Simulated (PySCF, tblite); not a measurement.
# SiBH₅: bond homolysis, EPR parameters, part 3 of 4

tblite 0.8.0 and PySCF 2.14.0. Atoms count from 0.

### Step 17. Harmonic vibrations with GFN2-xTB

What the job is given:

```
{"job": {"kind": "ir", "xc": "GFN2-xTB", "basis": "xTB"}, "charge": 0, "multiplicity": 2}
B      1.287222    -0.115404    -0.014613
H      1.904147     0.866166     0.002971
H      1.673472    -1.208641     0.002172
```

What it wrote:

```text
mode    cm-1     km/mol
  1     871.7     32.30
  2    2687.6      6.11
  3    2769.2    144.64
ZPE 37.853  H(298)-E 47.926  G(298)-E -9.876 kJ/mol  S 193.87 J/(mol K)
```

Which atoms move in the most intense modes:

| cm⁻¹ | km/mol | atoms |
| --- | --- | --- |
| 872 | 32.3 | H1 44 %, H2 44 %, B0 13 % |
| 2688 | 6.1 | H2 49 %, H1 48 % |
| 2769 | 144.6 | H1 44 %, H2 43 %, B0 13 % |

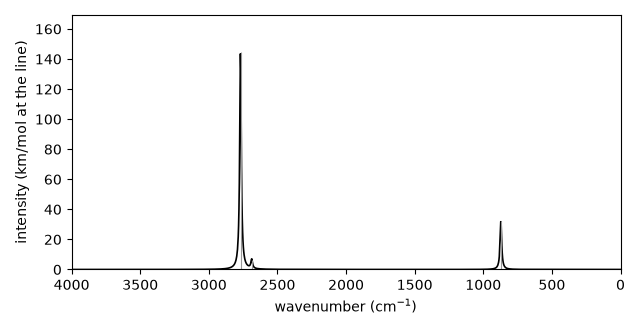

The infrared spectrum from these modes, unscaled. Lines are broadened to a width of 14 cm⁻¹ (Lorentzian).

### Step 18. Relaxing the molecule at PBE0-D3(BJ)/def2-SVP

This step treats BH₂ radical, labelled `[BH2]` (the label fixes atoms and charge, not where charge and spin sit).

What the job is given:

```
{"job": {"xc": "PBE0", "basis": "def2-SVP", "d3": "d3bj", "grid": 1, "kind": "geom"}, "charge": 0, "multiplicity": 2}
B      1.287222    -0.115404    -0.014613
H      1.904147     0.866166     0.002971
H      1.673472    -1.208641     0.002172
```

What it wrote:

```text
step   0  E = -25.86368445  max force = 0.022848
step   1  E = -25.86566797  max force = 0.000614
step   2  E = -25.86566974  max force = 0.000066
optimisation converged
```

Run time: 0.47 s. Hardware: 1 thread of Arm Neoverse V2, shared host.

Relaxation path:

| step | energy from step 0 (eV) | largest force component (eV/Å) |
| --- | --- | --- |
| 0 | 0.0000 | 1.1749 |
| 1 | -0.0540 | 0.0316 |
| 2 | -0.0540 | 0.0034 |

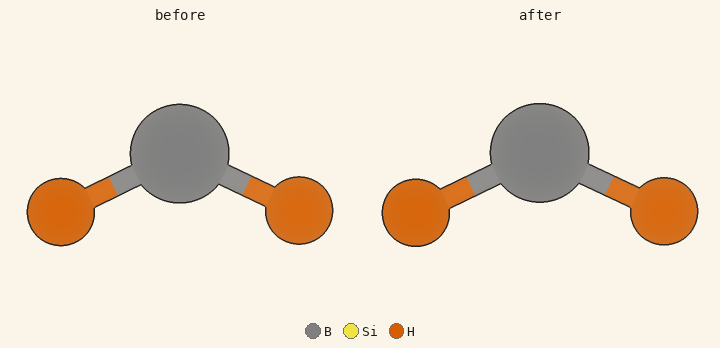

The geometry before (left) and after (right).

Close pairs (by a distance rule), those that changed most:

| bond | before (Å) | after (Å) | change (Å) |
| --- | --- | --- | --- |
| B0–H1 | 1.159 | 1.205 | +0.046 |
| B0–H2 | 1.160 | 1.205 | +0.046 |

The end geometry stands in the next job.

| at the end point | value |
| --- | --- |
| point group (found at 0.08 Å tolerance) | C2v |
| rotational constants (GHz, main isotopes) | 1102.3, 211.9, 177.7 |
| dipole moment (D) | 0.51 |
| ⟨S²⟩ | 0.751 |

### Step 19. Harmonic vibrations (BH₂ radical): PBE0-D3(BJ)/def2-SVP

What the job is given:

```
{"job": {"xc": "PBE0", "basis": "def2-SVP", "d3": "d3bj", "grid": 2, "kind": "hessian"}, "charge": 0, "multiplicity": 2}
B      1.278014    -0.114247    -0.014851
H      1.913735     0.909391     0.002918
H      1.672827    -1.252739     0.002431
```

What it wrote:

```text
coarse grid: 2328 points
cycle   1  E = -25.8558073180  dE = -1.686e-01  |g| = 6.311e-02  |ddm| = 1.063e+00
cycle   2  E = -25.8600718259  dE = -4.265e-03  |g| = 1.536e-02  |ddm| = 1.183e-01
cycle   3  E = -25.8603579612  dE = -2.861e-04  |g| = 6.582e-03  |ddm| = 3.339e-02
cycle   4  E = -25.8604053708  dE = -4.741e-05  |g| = 1.281e-03  |ddm| = 1.460e-02
cycle   5  E = -25.8604082837  dE = -2.913e-06  |g| = 2.659e-04  |ddm| = 3.584e-03
final grid: 21952 points
cycle   6  E = -25.8656676395  dE = -5.142e-06  |g| = 8.315e-04  |ddm| = 5.157e-03
cycle   7  E = -25.8656680707  dE = -4.312e-07  |g| = 4.365e-04  |ddm| = 1.870e-03
cycle   8  E = -25.8656682302  dE = -1.595e-07  |g| = 2.158e-05  |ddm| = 7.068e-04
cycle   9  E = -25.8656682312  dE = -9.746e-10  |g| = 5.724e-06  |ddm| = 6.617e-05
cycle  10  E = -25.8656682313  dE = -8.248e-11  |g| = 1.597e-06  |ddm| = 2.120e-05
converged SCF energy = -25.8656682313

mode    cm-1
  1     972.9
  2    2578.7
  3    2755.8
ZPE 37.727  H(298)-E 47.750  G(298)-E -10.253 kJ/mol  S 194.54 J/(mol K)
```

Wall time 2.2 s (1 thread of Arm Neoverse V2, shared host).

Zero-point energy 37.73 kJ/mol (xTB gave 37.85).

### Step 20. Relaxing the molecule with GFN2-xTB

This step treats SiH3 radical, labelled `[SiH3]` (the label fixes atoms and charge, not where charge and spin sit).

What the job is given:

```
{"job": {"kind": "relax", "xc": "GFN2-xTB", "basis": "xTB"}, "charge": 0, "multiplicity": 2}
Si    -0.789500     0.098400    -0.032700
H     -1.290800    -0.237000     1.331900
H     -1.271800     1.477300    -0.337700
H     -1.458400    -0.840000    -0.997500
```

What it wrote:

```text
step      E/eV     max force
  0     -86.68812    1.374
  1     -86.72718    1.065
  2     -86.77485    0.434
  3     -86.78076    0.334
  4     -86.80930    0.252
  5     -86.81136    0.139
  6     -86.81217    0.010
  7     -86.81218    0.006
```

Step by step:

| step | energy from step 0 (eV) | largest force (eV/Å) |
| --- | --- | --- |
| 0 | 0.0000 | 1.3740 |
| 1 | -0.0391 | 1.0653 |
| 2 | -0.0867 | 0.4336 |
| 3 | -0.0926 | 0.3342 |
| 4 | -0.1212 | 0.2523 |
| 5 | -0.1232 | 0.1386 |
| 6 | -0.1240 | 0.0105 |
| 7 | -0.1241 | 0.0065 |

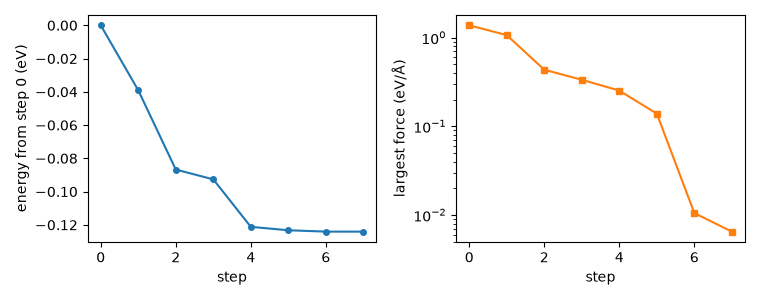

Energy and force, step by step.

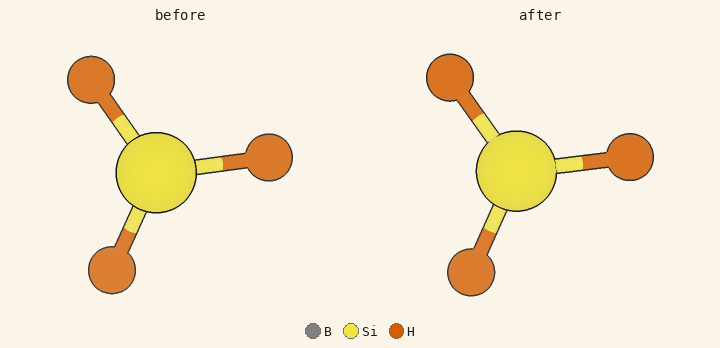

Before and after, at one scale.

Close pairs (by a distance rule), those that changed most:

| bond | before (Å) | after (Å) | change (Å) |
| --- | --- | --- | --- |
| Si0–H3 | 1.503 | 1.449 | -0.054 |
| Si0–H2 | 1.492 | 1.449 | -0.043 |
| Si0–H1 | 1.492 | 1.449 | -0.043 |

The final coordinates are the input of the step that follows.

### Step 21. Harmonic vibrations with GFN2-xTB

What the job is given:

```
{"job": {"kind": "ir", "xc": "GFN2-xTB", "basis": "xTB"}, "charge": 0, "multiplicity": 2}
Si    -0.964877     0.108919    -0.022644
H     -1.231898    -0.253864     1.354869
H     -1.212780     1.497773    -0.354495
H     -1.401028    -0.854176    -1.013718
```

What it wrote:

```text
mode    cm-1     km/mol
  1     492.8     32.54
  2     764.6    212.07
  3     766.2    212.37
  4    2358.0      3.88
  5    2387.5    492.13
  6    2388.7    492.71
ZPE 54.776  H(298)-E 65.762  G(298)-E 0.449 kJ/mol  S 219.06 J/(mol K)
```

Which atoms move in the most intense modes:

| cm⁻¹ | km/mol | atoms |
| --- | --- | --- |
| 493 | 32.5 | H3 30 %, H2 30 %, H1 30 % |
| 765 | 212.1 | H3 60 %, H2 22 %, H1 13 % |
| 766 | 212.4 | H1 51 %, H2 42 % |
| 2358 | 3.9 | H2 34 %, H1 34 %, H3 32 % |
| 2388 | 492.1 | H1 49 %, H2 46 % |
| 2389 | 492.7 | H3 65 %, H2 16 %, H1 14 % |

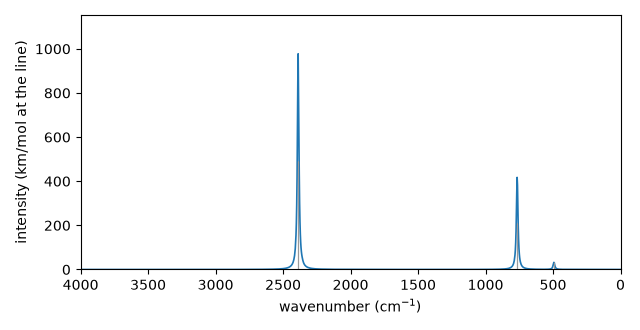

The infrared spectrum from these modes, unscaled. Lines are broadened to a width of 14 cm⁻¹ (Lorentzian).

### Step 22. Optimising the geometry at PBE0-D3(BJ)/def2-SVP

This step treats SiH3 radical, labelled `[SiH3]` (the label fixes atoms and charge, not where charge and spin sit).

What the job is given:

```
{"job": {"xc": "PBE0", "basis": "def2-SVP", "d3": "d3bj", "grid": 1, "kind": "geom"}, "charge": 0, "multiplicity": 2}
Si    -0.964877     0.108919    -0.022644
H     -1.231898    -0.253864     1.354869
H     -1.212780     1.497773    -0.354495
H     -1.401028    -0.854176    -1.013718
```

What it wrote:

```text
step   0  E = -291.00494447  max force = 0.018983
step   1  E = -291.00796530  max force = 0.002394
step   2  E = -291.00802559  max force = 0.000363
step   3  E = -291.00802986  max force = 0.000065
optimisation converged
```

Run time: 1.3 s. Hardware: 1 thread of Arm Neoverse V2, shared host.

Along the way:

| step | energy from step 0 (eV) | largest force component (eV/Å) |
| --- | --- | --- |
| 0 | 0.0000 | 0.9761 |
| 1 | -0.0822 | 0.1231 |
| 2 | -0.0838 | 0.0187 |
| 3 | -0.0840 | 0.0033 |

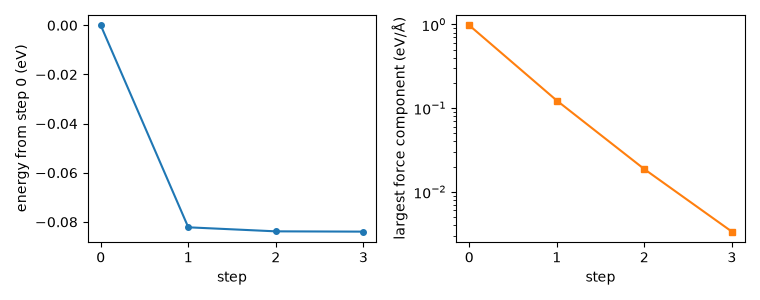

Energy and largest force along the relaxation.

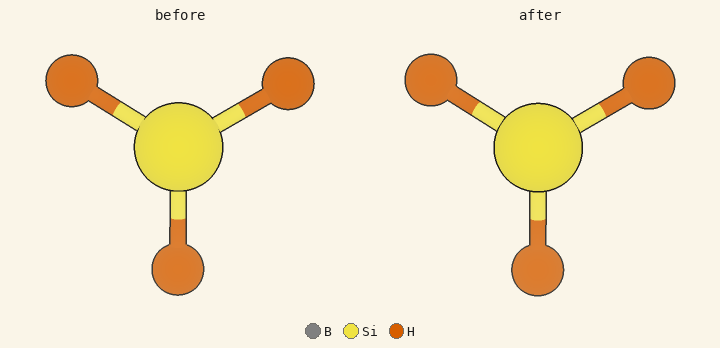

The geometry before (left) and after (right).

Close pairs (by a distance rule), those that changed most:

| bond | before (Å) | after (Å) | change (Å) |
| --- | --- | --- | --- |
| Si0–H3 | 1.449 | 1.494 | +0.045 |
| Si0–H1 | 1.449 | 1.494 | +0.045 |
| Si0–H2 | 1.449 | 1.494 | +0.045 |

The end geometry stands in the next job.

| at the end point | value |
| --- | --- |
| point group (found at 0.08 Å tolerance) | C3v |
| rotational constants (GHz, main isotopes) | 139.6, 139.5, 82.357 |
| dipole moment (D) | 0.03 |
| ⟨S²⟩ | 0.752 |

### Step 23. Harmonic vibrations (SiH₃ radical): PBE0-D3(BJ)/def2-SVP

What the job is given:

```
{"job": {"xc": "PBE0", "basis": "def2-SVP", "d3": "d3bj", "grid": 2, "kind": "hessian"}, "charge": 0, "multiplicity": 2}
Si    -0.866841     0.103773    -0.026763
H     -1.267517    -0.254805     1.367252
H     -1.248239     1.510054    -0.357439
H     -1.431239    -0.859957    -1.019248
```

What it wrote:

```text
coarse grid: 3488 points
cycle   1  E = -290.9685854511  dE = -2.252e-01  |g| = 6.472e-02  |ddm| = 1.179e+00
cycle   2  E = -290.9719631073  dE = -3.378e-03  |g| = 2.227e-02  |ddm| = 1.271e-01
cycle   3  E = -290.9724009476  dE = -4.378e-04  |g| = 6.878e-03  |ddm| = 4.529e-02
cycle   4  E = -290.9724498565  dE = -4.891e-05  |g| = 9.931e-04  |ddm| = 1.424e-02
cycle   5  E = -290.9724517628  dE = -1.906e-06  |g| = 3.235e-04  |ddm| = 2.899e-03
final grid: 28048 points
cycle   6  E = -291.0080126518  dE = -1.463e-06  |g| = 1.541e-04  |ddm| = 4.319e-03
cycle   7  E = -291.0080126892  dE = -3.742e-08  |g| = 5.095e-05  |ddm| = 8.190e-04
cycle   8  E = -291.0080126927  dE = -3.407e-09  |g| = 1.822e-05  |ddm| = 1.402e-04
cycle   9  E = -291.0080126932  dE = -5.454e-10  |g| = 3.638e-06  |ddm| = 7.937e-05
cycle  10  E = -291.0080126932  dE = -2.706e-11  |g| = 1.046e-06  |ddm| = 1.326e-05
converged SCF energy = -291.0080126932

mode    cm-1
  1     741.1
  2     923.1
  3     923.2
  4    2207.3
  5    2245.3
  6    2245.4
ZPE 55.540  H(298)-E 65.972  G(298)-E 1.202 kJ/mol  S 217.24 J/(mol K)
```

It took 5.8 s on 1 thread of Arm Neoverse V2, shared host.

Zero-point energy 55.54 kJ/mol (xTB gave 54.78).

### Step 24. Single point (BH2 radical): M06-2X/def2-TZVP

Geometry: PBE0-D3(BJ)/def2-SVP.

What the job is given:

```
{"job": {"kind": "sp", "xc": "M06-2X", "basis": "def2-TZVP", "grid": 3}, "charge": 0, "multiplicity": 2}
B      1.278014    -0.114247    -0.014851
H      1.913735     0.909391     0.002918
H      1.672827    -1.252739     0.002431
```

What it wrote:

```text
coarse grid: 10128 points
cycle   1  E = -25.9113030324  dE = -1.628e-01  |g| = 8.643e-02  |ddm| = 7.573e-01
cycle   2  E = -25.9206462002  dE = -9.343e-03  |g| = 2.971e-02  |ddm| = 1.521e-01
cycle   3  E = -25.9216383787  dE = -9.922e-04  |g| = 9.605e-03  |ddm| = 4.388e-02
cycle   4  E = -25.9217600445  dE = -1.217e-04  |g| = 2.656e-03  |ddm| = 1.906e-02
cycle   5  E = -25.9217665261  dE = -6.482e-06  |g| = 1.161e-03  |ddm| = 4.824e-03
final grid: 33664 points
cycle   6  E = -25.9217223772  dE = -4.534e-06  |g| = 7.251e-04  |ddm| = 2.866e-03
cycle   7  E = -25.9217227550  dE = -3.778e-07  |g| = 2.829e-04  |ddm| = 8.802e-04
cycle   8  E = -25.9217228235  dE = -6.849e-08  |g| = 1.150e-04  |ddm| = 3.061e-04
cycle   9  E = -25.9217228414  dE = -1.791e-08  |g| = 2.014e-05  |ddm| = 2.245e-04
cycle  10  E = -25.9217228423  dE = -8.857e-10  |g| = 4.185e-06  |ddm| = 5.589e-05
converged SCF energy = -25.9217228423
```

It took 1.1 s on 1 thread of Arm Neoverse V2, shared host.

### Step 25. Single point (SiH3 radical): M06-2X/def2-TZVP

Geometry: PBE0-D3(BJ)/def2-SVP.

What the job is given:

```
{"job": {"kind": "sp", "xc": "M06-2X", "basis": "def2-TZVP", "grid": 3}, "charge": 0, "multiplicity": 2}
Si    -0.866841     0.103773    -0.026763
H     -1.267517    -0.254805     1.367252
H     -1.248239     1.510054    -0.357439
H     -1.431239    -0.859957    -1.019248
```

What it wrote:

```text
coarse grid: 13832 points
cycle   1  E = -291.1980164998  dE = -2.410e-01  |g| = 9.273e-02  |ddm| = 9.274e-01
cycle   2  E = -291.2047431037  dE = -6.727e-03  |g| = 3.901e-02  |ddm| = 1.392e-01
cycle   3  E = -291.2055838152  dE = -8.407e-04  |g| = 1.119e-02  |ddm| = 5.223e-02
cycle   4  E = -291.2057327630  dE = -1.489e-04  |g| = 2.221e-03  |ddm| = 2.174e-02
cycle   5  E = -291.2057428825  dE = -1.012e-05  |g| = 7.093e-04  |ddm| = 5.782e-03
cycle   6  E = -291.2057438779  dE = -9.955e-07  |g| = 1.749e-04  |ddm| = 1.796e-03
final grid: 48608 points
cycle   7  E = -291.2055673078  dE = -3.875e-06  |g| = 9.368e-04  |ddm| = 2.829e-03
cycle   8  E = -291.2055675736  dE = -2.658e-07  |g| = 4.234e-04  |ddm| = 9.473e-04
cycle   9  E = -291.2055676213  dE = -4.777e-08  |g| = 5.243e-05  |ddm| = 2.992e-04
cycle  10  E = -291.2055676275  dE = -6.194e-09  |g| = 1.213e-05  |ddm| = 1.330e-04
converged SCF energy = -291.2055676275
```

Wall time 2 s (1 thread of Arm Neoverse V2, shared host).

### Step 26. Relaxing the molecule with GFN2-xTB

This step treats SiBH4 radical, labelled `B[SiH2]` (the label fixes atoms and charge, not where charge and spin sit).

What the job is given:

```
{"job": {"kind": "relax", "xc": "GFN2-xTB", "basis": "xTB"}, "charge": 0, "multiplicity": 2}
B      1.214700    -0.104700    -0.017100
Si    -0.816500     0.113200    -0.050500
H      1.967400     0.839800     0.030400
H      1.691000    -1.187100    -0.020300
H     -1.292400     1.481000    -0.329600
H     -1.466900    -0.856400    -0.985600
```

What it wrote:

```text
step      E/eV     max force
  0    -133.88665    2.858
  1    -134.03732    2.320
  2    -134.09043    4.605
  3    -134.26681    1.092
  4    -134.30910    0.850
  5    -134.37393    0.723
  6    -134.40237    0.562
  7    -134.44045    0.423
  8    -134.45219    0.393
  9    -134.46388    0.312
 10    -134.47074    0.324
 11    -134.47708    0.272
 12    -134.48155    0.202
 13    -134.48399    0.135
 14    -134.48513    0.076
 15    -134.48565    0.065
 16    -134.48588    0.054
 17    -134.48620    0.057
 18    -134.48682    0.100
 19    -134.48793    0.148
 20    -134.48932    0.150
 21    -134.49050    0.099
 22    -134.49113    0.059
 23    -134.49150    0.077
 24    -134.49213    0.101
 25    -134.49285    0.093
 26    -134.49328    0.053
 27    -134.49338    0.019
 28    -134.49340    0.008
```

Along the way:

| step | energy from step 0 (eV) | largest force (eV/Å) |
| --- | --- | --- |
| 0 | 0.0000 | 2.8584 |
| 1 | -0.1507 | 2.3203 |
| 2 | -0.2038 | 4.6052 |
| 3 | -0.3802 | 1.0923 |
| 4 | -0.4224 | 0.8497 |
| 5 | -0.4873 | 0.7228 |
| 6 | -0.5157 | 0.5621 |
| 7 | -0.5538 | 0.4233 |
| 8 | -0.5655 | 0.3930 |
| 9 | -0.5772 | 0.3121 |
| 10 | -0.5841 | 0.3238 |
| 11 | -0.5904 | 0.2720 |
| 12 | -0.5949 | 0.2022 |
| 13 | -0.5973 | 0.1351 |
| 14 | -0.5985 | 0.0758 |
| 15 | -0.5990 | 0.0650 |
| 16 | -0.5992 | 0.0537 |
| 17 | -0.5995 | 0.0573 |
| 18 | -0.6002 | 0.0997 |
| 19 | -0.6013 | 0.1479 |
| 20 | -0.6027 | 0.1503 |
| 21 | -0.6038 | 0.0991 |
| 22 | -0.6045 | 0.0588 |
| 23 | -0.6048 | 0.0772 |
| 24 | -0.6055 | 0.1009 |
| 25 | -0.6062 | 0.0934 |
| 26 | -0.6066 | 0.0528 |
| 27 | -0.6067 | 0.0187 |
| 28 | -0.6068 | 0.0081 |

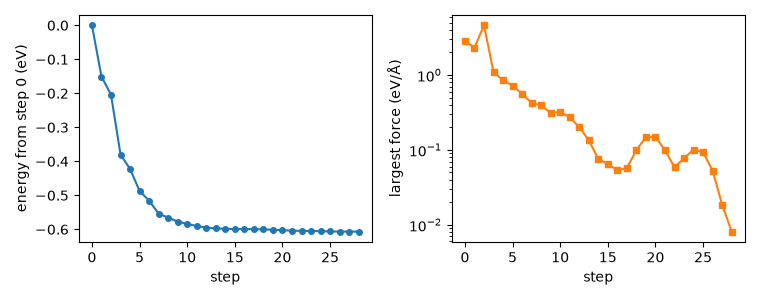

Energy and force, step by step.

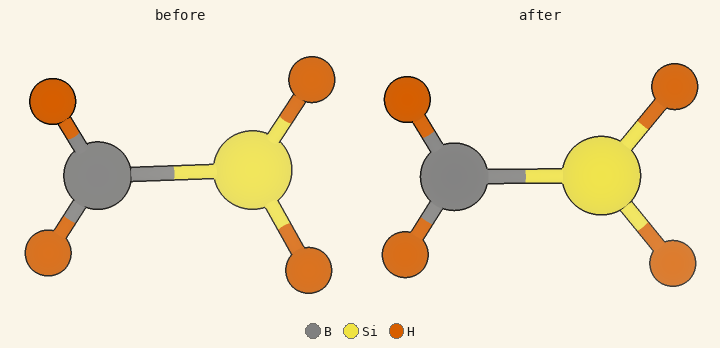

The geometry before (left) and after (right).

Distances of close pairs at the start and the end, largest changes first:

| bond | before (Å) | after (Å) | change (Å) |
| --- | --- | --- | --- |
| B0–Si1 | 2.043 | 1.878 | -0.165 |
| B0–H2 | 1.209 | 1.178 | -0.031 |
| Si1–H5 | 1.496 | 1.473 | -0.023 |
| B0–H3 | 1.183 | 1.178 | -0.005 |
| Si1–H4 | 1.475 | 1.473 | -0.002 |

The next job starts from the end point, and lists it.

(Part 3 of 4 ends here.)
